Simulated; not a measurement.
# Simulated STM of Al(110)-(3x1)-Tl surface alloy

What would an STM show on Al(110)-(3x1)-Tl surface alloy at several biases?

Main program and level: unnamed code; plane-wave DFT, LDA, built-in PAW, in the first sound run; inputs show where later runs differ.

## 1. Set-up

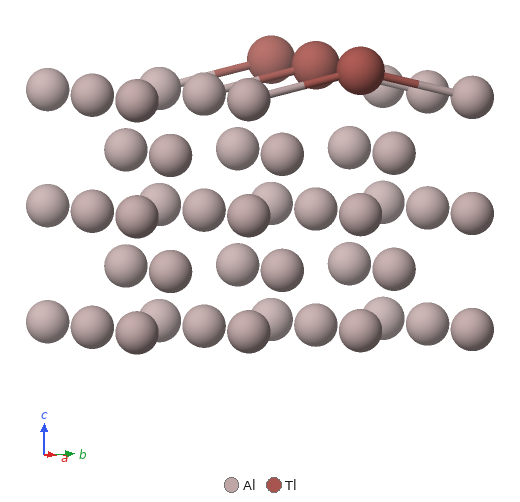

Start, viewed from the side, with the c axis up; aluminium light grey, thallium brown. 2×1×1 cells are drawn. Bonds to atoms that aren't drawn are left out. Some periodic images of atoms are drawn too.

The cell holds 15 atoms: 14 Al and 1 Tl. Its edges and angles: a = 4.050 Å, b = 8.591 Å, c = 23.412 Å, α = 90.0°, β = 90.0°, γ = 90.0°. Vacuum lies along c.

## 2. Relaxation

The structure is relaxed first, because levels and dipoles at a surface follow the positions of the outer atoms.

File input.yaml:

```yaml
crystal:
  lattice:
    - [4.05, 0.0, 0.0]
    - [0.0, 8.5913473914, 0.0]
    - [0.0, 0.0, 23.4115649276]
  atoms:
    - { symbol: Al, position: [0.0, 0.0, 0.3630684248] }
    - { symbol: Al, position: [0.0, 0.33333333, 0.3630684248] }
    - { symbol: Al, position: [0.0, 0.66666667, 0.3630684248] }
    - { symbol: Al, position: [0.5, 0.16666667, 0.42423013] }
    - { symbol: Al, position: [0.5, 0.5, 0.42423013] }
    - { symbol: Al, position: [0.5, 0.83333333, 0.42423013] }
    - { symbol: Al, position: [0.0, 0.0, 0.4853918351] }
    - { symbol: Al, position: [0.0, 0.33333333, 0.4853918351] }
    - { symbol: Al, position: [0.0, 0.66666667, 0.4853918351] }
    - { symbol: Al, position: [0.5, 0.16666667, 0.5465535403] }
    - { symbol: Al, position: [0.5, 0.5, 0.5465535403] }
    - { symbol: Al, position: [0.5, 0.83333333, 0.5465535403] }
    - { symbol: Al, position: [0.0, 0.0, 0.6077152455] }
    - { symbol: Al, position: [0.0, 0.33333333, 0.6077152455] }
    - { symbol: Tl, position: [0.0, 0.66666667, 0.6369315752] }
kpoints:
  mp_grid: { grid: [7, 4, 1] }
hamiltonian:
  xc: lda
scf:
  occupations: { method: fermi_dirac, width: 0.1 }
  convergence: { dr2_threshold: 1.0e-08 }
efield:
  axis: 3
  dipole_correction: true
  ramp_position: 0.97
  ramp_width: 0.06
relax:
  f_tol: 0.015
  max_steps: 90
  constraints: [{ sites: [0, 1, 2, 3, 4, 5] }]
output:
  write_potential: true
  write_density: true
  volumetric_format: npy
```

Run with:

```bash
$ dft run input.yaml --threads 2 --pin off --max-ram 3072MiB --backend cpu --events-out ev --progress --plain --runs-dir out
```

Numbers of over 12 decimals in the logs are rounded to 6 here.

What it wrote:

```text
Engine: dft, aarch64-unknown-linux-gnu
Pseudopotentials: kind: paw
Pseudopotential: Al, paw, valence charge 3, recommended cutoff 420 eV (normal), Al.paw
Pseudopotential: Tl, paw, valence charge 13, recommended cutoff 420 eV (normal), Tl.paw
Functional definition: SPW92
  exchange = slater_x
  correlation = pw_c
Crystal: 15 atoms, lattice volume = 814.604 Å³
Basis set: ecut = 420 eV, 15939 PW (Γ)
Bands: 43, of which v1, the nominal top of the filled ones, is band 28 counted from 1 (27 counted from 0)
Symmetry: 4 space group operations
Space group: Pmm2 (ITA 25), of the structure as read, at distance tolerance 9.3e-5 Å
k-points: 12 of 28
Non-local potential: Al, projectors of the file, l = 0: 2, l = 1: 2, l = 2: 1
Non-local potential: Tl, projectors of the file, l = 0: 2, l = 1: 2, l = 2: 2, l = 3: 1
PAW form: soft (Blöchl's): semilocal exchange-correlation on the pseudo side does not see the compensation charge
PAW frozen core: Al, regenerated for the run's functional, and the local potential with it (the file was generated under x = pbe(κ = 0.804, μ = 0.219515), c = pbe(β = 0.066725))
PAW frozen core: Tl, regenerated for the run's functional, and the local potential with it (the file was generated under x = pbe(κ = 0.804, μ = 0.219515), c = pbe(β = 0.066725))
PAW one-centre angular grid: Al, 110 points (default); XC on 64 Gauss nodes
PAW one-centre angular grid: Tl, 590 points (default); XC on 64 Gauss nodes
Initial density: superposition of atomic densities (neutral atoms: chi_scale 0, normalization atom), corrected by the library's trained network
Initial wavefunctions: pseudopotential atomic-orbital guess
Functional: x = slater, c = lda
SCF iter   1: F=—  HF=-18322.003368 eV  |F-HF|=—  |Δ(HF+E_count)|=         —  Δρ=2.24e-3  dr2=8.34e-2  ethr=1.77e-3  p=0.021 e·Å  D=4.62e-3 V/Å  ΔV_dip=-0.11 eV  dr2_dipole=1.03e-2  V_vac-E_F(+/−)=4.03/4.14 eV  ⟨swp⟩=11.0  Hψ=3067  notcnv=0
efield: sawtooth ramp at fractional position 0.9700 (set: `efield.ramp_position`, or a place that a band, a saddle search or an elastic batch's reference lends), width 0.0600; the density the first Hamiltonian is built on has a dipole p = 0.021 e·Å; the dipole correction subtracts the counter field D = 4.62e-3 V/Å, which shifts the + side's vacuum level by -0.11 eV against the − side's; the planar-averaged density in the ramp window peaks in size at 9.4e-6 e/Å³
preconditioner: auto → LDOS  [metal: Δε(μ)=0.046 eV  Ē_g=7.339 eV  σ=0.100 eV  W_gap=0.12  n_scr=70 (ndim 8)  ℏωp=9.6 eV  f_vac=0.549  D(μ)=6.76/eV (n_scr^D=22)  β→1.0]
SCF iter   2: F=—  HF=-18321.993436 eV  |F-HF|=—  |Δ(HF+E_count)|=   9.93e-3  Δρ=7.70e-4  dr2=8.80e-3  ethr=1.52e-4  p=0.029 e·Å  D=6.34e-3 V/Å  ΔV_dip=-0.15 eV  dr2_dipole=1.15e-3  V_vac-E_F(+/−)=4.01/4.16 eV  ⟨swp⟩=2.4  Hψ=1067  notcnv=0  defer=1
SCF iter   3: F=—  HF=-18321.992655 eV  |F-HF|=—  |Δ(HF+E_count)|=   7.81e-4  Δρ=4.11e-4  dr2=1.90e-3  ethr=1.60e-5  p=0.026 e·Å  D=5.68e-3 V/Å  ΔV_dip=-0.13 eV  dr2_dipole=5.45e-5  V_vac-E_F(+/−)=4.03/4.16 eV  ⟨swp⟩=2.0  Hψ=823  notcnv=0  defer=1
SCF iter   4: F=—  HF=-18321.992185 eV  |F-HF|=—  |Δ(HF+E_count)|=   4.70e-4  Δρ=6.90e-5  dr2=8.01e-5  ethr=3.45e-6  p=0.026 e·Å  D=5.72e-3 V/Å  ΔV_dip=-0.13 eV  dr2_dipole=1.25e-6  V_vac-E_F(+/−)=4.02/4.16 eV  ⟨swp⟩=2.9  Hψ=840  notcnv=0  defer=1
SCF iter   5: F=—  HF=-18321.992184 eV  |F-HF|=—  |Δ(HF+E_count)|=   1.85e-6  Δρ=2.70e-5  dr2=8.99e-6  ethr=1.46e-7  p=0.025 e·Å  D=5.63e-3 V/Å  ΔV_dip=-0.13 eV  dr2_dipole=1.33e-7  V_vac-E_F(+/−)=4.02/4.16 eV  ⟨swp⟩=2.1  Hψ=858  notcnv=0  defer=1
SCF iter   6: F=—  HF=-18321.992210 eV  |F-HF|=—  |Δ(HF+E_count)|=   2.65e-5  Δρ=6.14e-6  dr2=5.08e-7  ethr=1.63e-8  p=0.025 e·Å  D=5.65e-3 V/Å  ΔV_dip=-0.13 eV  dr2_dipole=2.81e-8  V_vac-E_F(+/−)=4.02/4.16 eV  ⟨swp⟩=2.2  Hψ=863  notcnv=0  defer=1
SCF iter   7: F=—  HF=-18321.992210 eV  |F-HF|=—  |Δ(HF+E_count)|=   6.61e-8  Δρ=1.99e-6  dr2=5.63e-8  ethr=9.24e-10  p=0.025 e·Å  D=5.64e-3 V/Å  ΔV_dip=-0.13 eV  dr2_dipole=4.46e-9  V_vac-E_F(+/−)=4.02/4.16 eV  ⟨swp⟩=2.1  Hψ=834  notcnv=0  defer=1
SCF iter   8: F=-18321.992210 eV  HF=-18321.992210 eV  |F-HF|=1.13e-8  |Δ(HF+E_count)|=   8.18e-8  Δρ=5.12e-7  dr2=2.93e-9  ethr=1.82e-11  p=0.025 e·Å  D=5.64e-3 V/Å  ΔV_dip=-0.13 eV  dr2_dipole=2.52e-10  V_vac-E_F(+/−)=4.02/4.16 eV  ⟨swp⟩=10.1  Hψ=3685  notcnv=0
SCF 1 converged in 8 iterations: F = -18321.992210 eV  dr2 = 2.93e-9
  greatest PAW one-centre occupation: 0.963 electrons in one spin orbital (limit 2), on the Tl atom at site 14 (counted from 0), in its partial waves of l = 2
relax step   1: F+E_penalty+E_count = -18321.99221026 eV  Δ(F+E_penalty+E_count) = +0.000e0 eV  max|allowed force component| = 5.066e-1 eV/Å  Δτ_max = 0.0000 Å  (8 SCF iters, accepted)
Initial density: handed on by an earlier stage of this run
Initial wavefunctions: those handed on with the density
iter 1 solved again at ethr=3.09e-4 eV; its pass at ethr=3.10e-3 eV (dr2=1.70e-1 eV) is discarded
SCF iter   1: F=—  HF=-18322.195551 eV  |F-HF|=—  |Δ(HF+E_count)|=         —  Δρ=2.07e-3  dr2=1.92e-1  ethr=3.09e-4  p=0.025 e·Å  D=5.64e-3 V/Å  ΔV_dip=-0.13 eV  dr2_dipole=1.93e-3  V_vac-E_F(+/−)=4.09/4.22 eV  ⟨swp⟩=1.3  Hψ=2310  notcnv=0  defer=3
efield: sawtooth ramp at fractional position 0.9700 (set: `efield.ramp_position`, or a place that a band, a saddle search or an elastic batch's reference lends), width 0.0600; the density the first Hamiltonian is built on has a dipole p = 0.025 e·Å; the dipole correction subtracts the counter field D = 5.64e-3 V/Å, which shifts the + side's vacuum level by -0.13 eV against the − side's; the planar-averaged density in the ramp window peaks in size at 1.3e-7 e/Å³
eigensolver tolerance schedule calibrated: the retry pair's looser diagonalisation under-reported the residual by θ = 0.11 (0.11/decade); ethr = c·dr2/N_el runs at the constant in force after the calibration composes with the one it found (an armed cap, an earlier calibration), c = 7.8e-2
preconditioner: auto → LDOS  [metal: Δε(μ)=0.110 eV  Ē_g=7.425 eV  σ=0.100 eV  W_gap=0.26  n_scr=70 (ndim 8)  ℏωp=9.6 eV  f_vac=0.554  D(μ)=6.55/eV (n_scr^D=22)  β→1.0]
SCF iter   2: F=—  HF=-18322.170324 eV  |F-HF|=—  |Δ(HF+E_count)|=   2.52e-2  Δρ=9.27e-4  dr2=2.46e-2  ethr=2.71e-4  p=0.032 e·Å  D=7.06e-3 V/Å  ΔV_dip=-0.17 eV  dr2_dipole=1.21e-5  V_vac-E_F(+/−)=3.99/4.16 eV  ⟨swp⟩=2.6  Hψ=885  notcnv=0  defer=3
[...]
SCF iter   7: F=-18322.209032 eV  HF=-18322.209032 eV  |F-HF|=1.07e-8  |Δ(HF+E_count)|=   1.33e-7  Δρ=8.97e-7  dr2=9.20e-9  ethr=1.82e-11  p=0.015 e·Å  D=3.41e-3 V/Å  ΔV_dip=-0.08 eV  dr2_dipole=1.92e-11  V_vac-E_F(+/−)=4.13/4.21 eV  ⟨swp⟩=10.7  Hψ=3804  notcnv=0
SCF 3 converged in 7 iterations: F = -18322.209032 eV  dr2 = 9.20e-9
relax step   3: F+E_penalty+E_count = -18322.20903181 eV  Δ(F+E_penalty+E_count) = -4.270e-2 eV  max|allowed force component| = 6.344e-2 eV/Å  Δτ_max = 0.1936 Å  (7 SCF iters, accepted)
[...]
relax step   4: F+E_penalty+E_count = -18322.21276419 eV  Δ(F+E_penalty+E_count) = -3.732e-3 eV  max|allowed force component| = 2.162e-2 eV/Å  Δτ_max = 0.0433 Å  (7 SCF iters, accepted)
SCF iter   1: F=—  HF=-18322.213142 eV  |F-HF|=—  |Δ(HF+E_count)|=         —  Δρ=1.22e-4  dr2=8.84e-4  ethr=1.20e-5  p=0.014 e·Å  D=3.04e-3 V/Å  ΔV_dip=-0.07 eV  dr2_dipole=1.19e-4  V_vac-E_F(+/−)=4.13/4.20 eV  ⟨swp⟩=2.0  Hψ=1153  notcnv=0  defer=6
efield: sawtooth ramp at fractional position 0.9700 (set: `efield.ramp_position`, or a place that a band, a saddle search or an elastic batch's reference lends), width 0.0600; the density the first Hamiltonian is built on has a dipole p = 0.014 e·Å; the dipole correction subtracts the counter field D = 3.04e-3 V/Å, which shifts the + side's vacuum level by -0.07 eV against the − side's; the planar-averaged density in the ramp window peaks in size at 8.2e-8 e/Å³
preconditioner: auto → LDOS  [metal: Δε(μ)=0.027 eV  Ē_g=7.477 eV  σ=0.100 eV  W_gap=0.07  n_scr=70 (ndim 8)  ℏωp=9.6 eV  f_vac=0.560  D(μ)=6.43/eV (n_scr^D=22)  β→1.0]
SCF iter   2: F=—  HF=-18322.213034 eV  |F-HF|=—  |Δ(HF+E_count)|=   1.09e-4  Δρ=4.50e-5  dr2=6.97e-5  ethr=1.61e-6  p=0.014 e·Å  D=3.13e-3 V/Å  ΔV_dip=-0.07 eV  dr2_dipole=5.84e-6  V_vac-E_F(+/−)=4.12/4.20 eV  ⟨swp⟩=2.0  Hψ=716  notcnv=0  defer=6
SCF iter   3: F=—  HF=-18322.213037 eV  |F-HF|=—  |Δ(HF+E_count)|=   3.42e-6  Δρ=1.17e-5  dr2=5.94e-6  ethr=1.27e-7  p=0.014 e·Å  D=3.03e-3 V/Å  ΔV_dip=-0.07 eV  dr2_dipole=3.02e-7  V_vac-E_F(+/−)=4.13/4.20 eV  ⟨swp⟩=2.1  Hψ=793  notcnv=0  defer=6
SCF iter   4: F=—  HF=-18322.213054 eV  |F-HF|=—  |Δ(HF+E_count)|=   1.73e-5  Δρ=3.12e-6  dr2=2.21e-7  ethr=1.08e-8  p=0.014 e·Å  D=3.03e-3 V/Å  ΔV_dip=-0.07 eV  dr2_dipole=1.19e-9  V_vac-E_F(+/−)=4.13/4.20 eV  ⟨swp⟩=2.2  Hψ=830  notcnv=0  defer=6
SCF iter   5: F=—  HF=-18322.213054 eV  |F-HF|=—  |Δ(HF+E_count)|=   3.32e-8  Δρ=1.08e-6  dr2=1.49e-8  ethr=4.02e-10  p=0.014 e·Å  D=3.02e-3 V/Å  ΔV_dip=-0.07 eV  dr2_dipole=6.60e-10  V_vac-E_F(+/−)=4.13/4.20 eV  ⟨swp⟩=2.0  Hψ=862  notcnv=0  defer=6
SCF iter   6: F=-18322.213054 eV  HF=-18322.213054 eV  |F-HF|=6.22e-10  |Δ(HF+E_count)|=   1.24e-8  Δρ=2.08e-7  dr2=4.53e-10  ethr=1.82e-11  p=0.014 e·Å  D=3.02e-3 V/Å  ΔV_dip=-0.07 eV  dr2_dipole=3.08e-11  V_vac-E_F(+/−)=4.13/4.20 eV  ⟨swp⟩=9.2  Hψ=3401  notcnv=0
SCF 5 converged in 6 iterations: F = -18322.213054 eV  dr2 = 4.53e-10
relax step   5: F+E_penalty+E_count = -18322.21305425 eV  Δ(F+E_penalty+E_count) = -2.901e-4 eV  max|allowed force component| = 4.085e-3 eV/Å  Δτ_max = 0.0083 Å  (6 SCF iters, accepted)
NSCF: frozen V_eff on 12 k-points
the band table was solved once a step of the walk had ended and its energy, with any forces and stress, was formed, with the checks that follow a solve (3094 applications of the Hamiltonian). They found nothing against the state; the energy, forces and stress were not computed again (output.eigenvalues in the input reference)
WARN: The output density's exchange-correlation potential varies sharply where the density is thin. Do not read a vacuum level from v_tot or v_xc, or from such a field of the output density. On a cell that repeats whose density bears no net charge and no dipole along the vacuum's axis use v_es (v_loc + v_h of the components); under efield.dipole_correction with no amplitude use v_es + v_field, which holds any externa [...]
SCF converged after 6 iterations
Free energy (F): -18322.213054 eV
Harris-Foulkes:  -18322.213054 eV  (|F-HF|=6.22e-10)
Internal energy: -18322.000881 eV  (E = F + TS)
E sigma→0 (E₀):  -18322.106968 eV
Entropy (-TS):   -0.212173 eV (-14.145 meV/atom)
Fermi energy:    -0.239840 eV
Dipole field:    D = 0.003017 V/Å  (p = 0.013580 e·Å, saw-weighted, corrected)
Work function:   Φ+ = 4.1282 eV   Φ− = 4.1988 eV
Levels:          The Fermi level and band energies are counted from a zero that moves with the ramp; work functions are not
--- Per-component energies (eV) ---
  E_band       = -313.316060
  E_kinetic    = 640.034044
  E_local      = -14981.222193  (includes V_loc(G=0)·N_el)
  E_nonlocal   = 478.061360
  E_hartree    = 7210.632538
  E_xc         = -770.181426
  E_vxc        = -540.834530  (∫ρ·V_xc dr)
  E_paw        = -16073.381784  (= ΣΔE_a)
  E_vpaw       = -330.588563  (= ΣTr[D̂ρ^β])
  E_aug_tail   = -0.000022  (compensation charges beyond the density's cutoff)
  E_efield     = 0.000020  (sawtooth field / dipole correction)
  E_vefield    = -0.032010  (∫n·V_field dr)
  E_ewald      = 5173.418110
  E_core_change = 0.638471  (= ΣΔE_core)
  E_smearing   = -0.212173  (= −TS)
  E_closure    = -0.000000  (closes the sum)
  Σ components = -18322.213054   (vs F -18322.213054, Δ=0.00e0)
--- Forces (eV/Å), atoms counted from 1 ---
  atom   1  Al     0.00000000    -0.02542478     0.26550134
  atom   2  Al     0.00000000     0.02542478     0.26550134
  atom   3  Al     0.00000000     0.00000000     0.36800750
  atom   4  Al    -0.00000000     0.00000000    -0.39702314
  atom   5  Al    -0.00000000     0.05725764    -0.25075681
  atom   6  Al    -0.00000000    -0.05725764    -0.25075681
  atom   7  Al     0.00000000     0.00106682     0.00125225
  atom   8  Al    -0.00000000    -0.00106682     0.00125225
  atom   9  Al     0.00000000     0.00000000     0.00035517
  atom  10  Al     0.00000000     0.00000000     0.00290663
  atom  11  Al     0.00000000    -0.00363448    -0.00250625
  atom  12  Al    -0.00000000     0.00363448    -0.00250625
  atom  13  Al     0.00000000     0.00408470    -0.00081043
  atom  14  Al    -0.00000000    -0.00408470    -0.00081043
  atom  15  Tl     0.00000000     0.00000000     0.00047782
  max |Σ_I F_I| component: 8.42e-5 eV/Å
--- Band table (eV; the first three rows and the last of 12) ---
  k-point 0: bands = [... 24 lower, -0.8503, -0.8059, -0.6948, 0.3944, 0.5247, 0.5972, 0.8255, 0.8766, ... 11 higher]
  k-point 1: bands = [... 24 lower, -0.5707, -0.4802, -0.1825, 0.0962, 0.2433, 0.2782, 0.6997, 0.8552, ... 11 higher]
  k-point 2: bands = [... 24 lower, -0.6330, -0.4908, -0.2360, 0.2714, 0.9044, 1.2142, 1.2357, 1.2913, ... 11 higher]
  k-point 11: bands = [... 24 lower, -1.8754, -1.7494, -1.1506, -0.9916, -0.3348, 0.3940, 0.6422, 0.8179, ... 11 higher]
--- Relaxed structure (5 steps of the walk, 5 accepted, 0 SCFs on fresh bases) ---
  F+E_penalty+E_count = -18322.21305425 eV   max|allowed force component| = 4.085e-3 eV/Å
  atoms:
    - { symbol: Al, position: [0.0, 1.6666666713405221e-9, 0.363068] }
    - { symbol: Al, position: [0.0, 0.333333, 0.363068] }
    - { symbol: Al, position: [0.0, 0.666667, 0.363068] }
    - { symbol: Al, position: [0.5, 0.166667, 0.424230] }
    - { symbol: Al, position: [0.5, 0.500000, 0.424230] }
    - { symbol: Al, position: [0.5, 0.833333, 0.424230] }
    - { symbol: Al, position: [-4.744985729856132e-18, -0.00161126, 0.480463] }
    - { symbol: Al, position: [-4.7449857298561335e-18, 0.334945, 0.480463] }
    - { symbol: Al, position: [-1.5151490208500006e-18, 0.666667, 0.483818] }
    - { symbol: Al, position: [0.5, 0.166667, 0.539898] }
    - { symbol: Al, position: [0.5, 0.498103, 0.541914] }
    - { symbol: Al, position: [0.5, 0.835231, 0.541914] }
    - { symbol: Al, position: [-1.1636263765483024e-17, 0.00881117, 0.595628] }
    - { symbol: Al, position: [-1.1636263765483023e-17, 0.324522, 0.595628] }
    - { symbol: Tl, position: [-1.415492480522023e-17, 0.666667, 0.622228] }
```

Run time: 2.8 min. Hardware: 2 threads of Arm Neoverse N1, shared host; peak memory 0.95 GiB; 5.5 min of CPU time.

Step by step:

| step | energy less that of the first step (eV) | largest force component (eV/Å) |
| --- | --- | --- |
| 1 | 0.0000 | 0.5066 |
| 2 | -0.1741 | 0.1897 |
| 3 | -0.2168 | 0.0634 |
| 4 | -0.2206 | 0.0216 |
| 5 | -0.2208 | 0.0041 |

The run keeps the 4 symmetry operations that it works with, so distortions that break them were not tested.

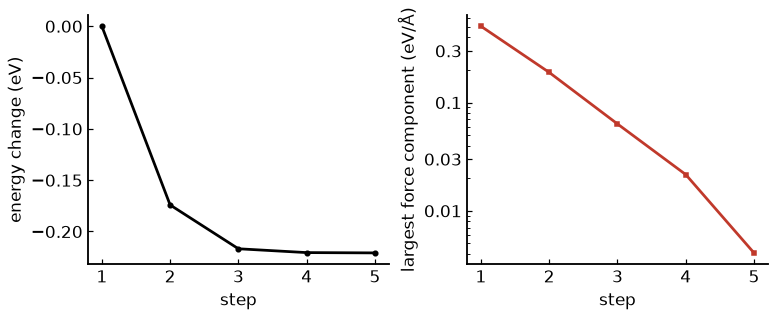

Energy and largest force along the relaxation.

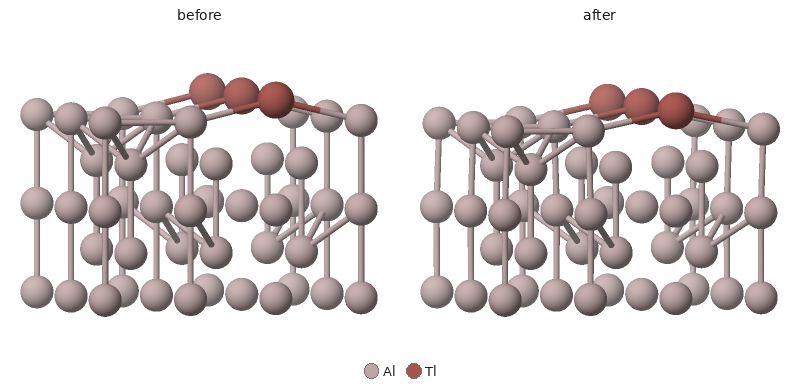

The structure before and after the relaxation, drawn at the same scale.

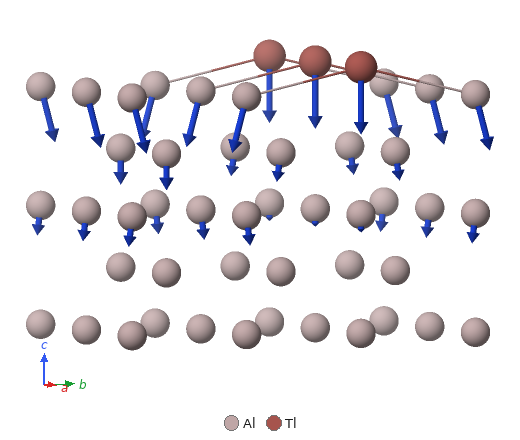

Displacements in the relaxation, exaggerated; the longest in the cell stands for 0.34 Å. Bonds to atoms that aren't drawn are left out. 2×1×1 cells are drawn. Some periodic images of atoms are drawn too.

The atoms that moved most (Å):

| atom | dx | dy | dz | length |
| --- | --- | --- | --- | --- |
| Tl15 | 0.000 | 0.000 | -0.344 | 0.344 |
| Al13 | 0.000 | 0.076 | -0.283 | 0.293 |
| Al14 | 0.000 | -0.076 | -0.283 | 0.293 |
| Al10 | 0.000 | 0.000 | -0.156 | 0.156 |
| Al8 | 0.000 | 0.014 | -0.115 | 0.116 |
| Al7 | 0.000 | -0.014 | -0.115 | 0.116 |
| Al12 | 0.000 | 0.016 | -0.109 | 0.110 |
| Al11 | 0.000 | -0.016 | -0.109 | 0.110 |

Final coordinates:

```cif
data_structure
_symmetry_space_group_name_H-M 'P 1'
_symmetry_Int_Tables_number 1
_cell_length_a 4.0500
_cell_length_b 8.5913
_cell_length_c 23.4116
_cell_angle_alpha 90.000
_cell_angle_beta 90.000
_cell_angle_gamma 90.000
_cell_volume 814.60
loop_
_atom_site_label
_atom_site_type_symbol
_atom_site_fract_x
_atom_site_fract_y
_atom_site_fract_z
_atom_site_occupancy
Al1 Al 0.00000 0.00000 0.36307 1
Al2 Al 0.00000 0.33333 0.36307 1
Al3 Al 0.00000 0.66667 0.36307 1
Al4 Al 0.50000 0.16667 0.42423 1
Al5 Al 0.50000 0.50000 0.42423 1
Al6 Al 0.50000 0.83333 0.42423 1
Al7 Al 0.00000 0.99839 0.48046 1
Al8 Al 0.00000 0.33494 0.48046 1
Al9 Al 0.00000 0.66667 0.48382 1
Al10 Al 0.50000 0.16667 0.53990 1
Al11 Al 0.50000 0.49810 0.54191 1
Al12 Al 0.50000 0.83523 0.54191 1
Al13 Al 0.00000 0.00881 0.59563 1
Al14 Al 0.00000 0.32452 0.59563 1
Tl15 Tl 0.00000 0.66667 0.62223 1
```

Numbers from this step:

| Quantity | Value |
| --- | --- |
| energy at zero smearing | -18322.1070 eV |
| work function, upper face | 4.128 eV |
| work function, lower face | 4.199 eV |
| dipole along the normal | 0.01358 e·Å |
| step between the vacuum levels | -0.07062 eV |

The relaxation took 5 steps and lowered the energy by 0.22 eV; the largest force on the free atoms ends at 0.0041 eV/Å.

The work function of the upper face is 4.13 eV.

(Part 1 of 3 ends here.)

[Logs are printed without paths, hosts, clocks, repeated set-up lines and the standing remarks that a program may print on its own settings, such as how far it seeks lower states.]

[Hosts, paths, dates, database ids (printed as entryN), source tags and the programs' standing remarks are cut or masked in the printed files.]
